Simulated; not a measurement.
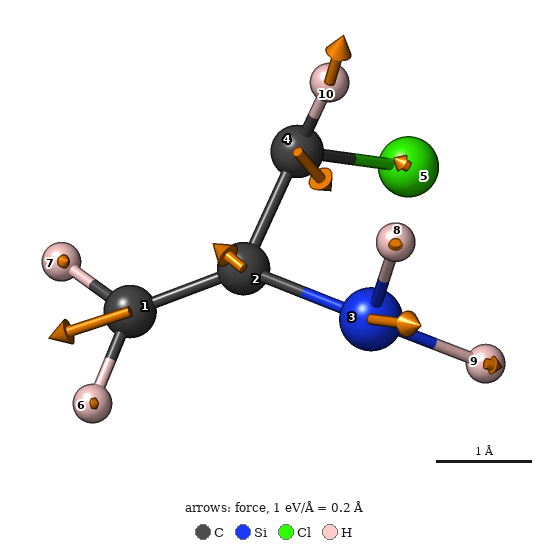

Starting geometry of C$_{3}$H$_{5}$ClSi (coarse preliminary run) with the computed forces as orange arrows. Style: ball-and-stick. Shown from a free direction.

The start comes from a force field.

Level of theory: RKS PBE-D4/def2-SVP.

Input file:
```yaml
crystal:
  periodic: [false, false, false]
  atoms:
    - {symbol: C, position_ang: [-0.010700, 1.674100, 0.319500]}
    - {symbol: C, position_ang: [0.030600, 0.407000, 0.074600]}
    - {symbol: Si, position_ang: [-0.059100, -0.993200, 1.034200]}
    - {symbol: C, position_ang: [0.304200, -0.257800, -1.146400]}
    - {symbol: Cl, position_ang: [-1.213900, -0.977700, -1.958300]}
    - {symbol: H, position_ang: [-0.214600, 2.142300, 1.301000]}
    - {symbol: H, position_ang: [0.036100, 2.433400, -0.507000]}
    - {symbol: H, position_ang: [1.291100, -1.712400, 1.221300]}
    - {symbol: H, position_ang: [-1.188500, -1.888900, 0.967900]}
    - {symbol: H, position_ang: [1.108000, -0.877900, -1.303800]}
basis:
  gaussian: {orbitals: def2-SVP}
hamiltonian: {xc: pbe, dispersion: d4}
relax: {f_tol: 0.03, max_steps: 200}
```

Command:
```bash
dft run in.yaml --threads 4 --pin off --events-out ev --progress --plain --max-ram 10444MiB
```

### Is this structure relaxed? If not, where do the atoms go?

It isn't relaxed: the largest force vector, on C1, is 4.82 eV/Å. The final displacements have little in common with the starting forces (cosine between the two patterns 0.19). Over 10 accepted moves (13 points after the start) the energy falls by 43.4 kcal/mol. Largest force component: 4.8 eV/Å at the start, 0.021 eV/Å at the end. The line search rejected the trial steps at points 7, 9, 10 of the run, counted from 0. The largest move after the best rigid fit is that of Cl5, 0.54 Å. By element the largest moves are Cl 0.54 Å, H 0.45 Å, Si 0.38 Å, C 0.38 Å. Some distances before and after: Si3–C4 2.330 → 1.911 Å, C2–Si3 1.700 → 1.853 Å, Si3–Cl5 3.208 → 3.332 Å, C4–H10 1.027 → 1.109 Å. Among the angles between lasting bonds that change: Si3–C2–C4 96.3° → 68.7°, C1–C2–Si3 134.4° → 149.0°, C2–C4–H10 124.5° → 114.9°. Cost: 15 s on 4 threads of Arm Neoverse V2 (shared host).
